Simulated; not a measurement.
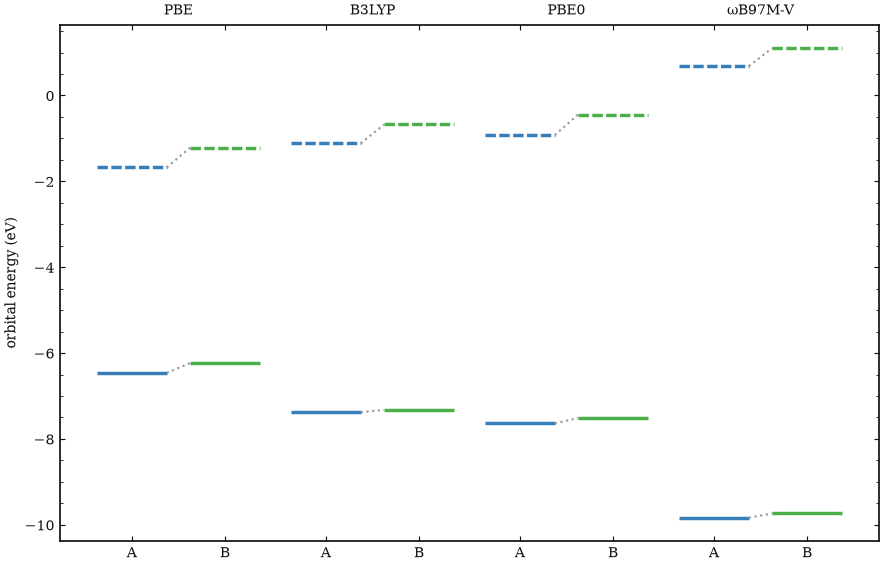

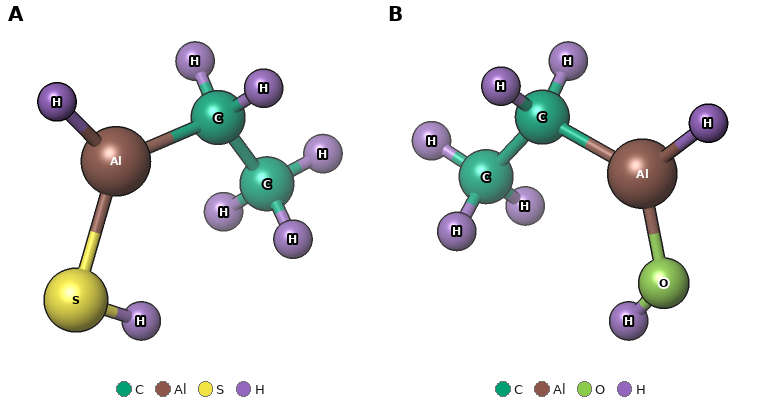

One change: A, C₂H₇AlS (SMILES C[CH2][AlH][SH]), becomes B, C₂H₇AlO (SMILES C[CH2][AlH][OH]). SH on Al is replaced by OH. HOMO (solid) and LUMO (dashed) computed in def2-TZVPP at PBE0-D4/def2-TZVP geometries, both minima by their frequencies, gas phase. Empty levels above zero depend strongly on the basis.

### What does the change do to HOMO and LUMO?

PBE: the HOMO rises by 0.23 eV, the LUMO rises by 0.46 eV, and the separation goes from 4.79 to 5.02 eV. B3LYP: the HOMO rises by 0.06 eV, the LUMO rises by 0.44 eV, and the separation goes from 6.26 to 6.65 eV. PBE0: the HOMO rises by 0.13 eV, the LUMO rises by 0.48 eV, and the separation goes from 6.72 to 7.07 eV. ωB97M-V: the HOMO rises by 0.10 eV, the LUMO rises by 0.42 eV, and the separation goes from 10.52 to 10.84 eV.

### Do the functionals agree on the effect?

They agree on the direction for both levels; the HOMO shift lies between 0.06 and 0.23 eV and the LUMO shift between 0.42 and 0.48 eV, while the separations themselves differ by up to 5.8 eV between functionals.

Note: one conformer of each flexible molecule.
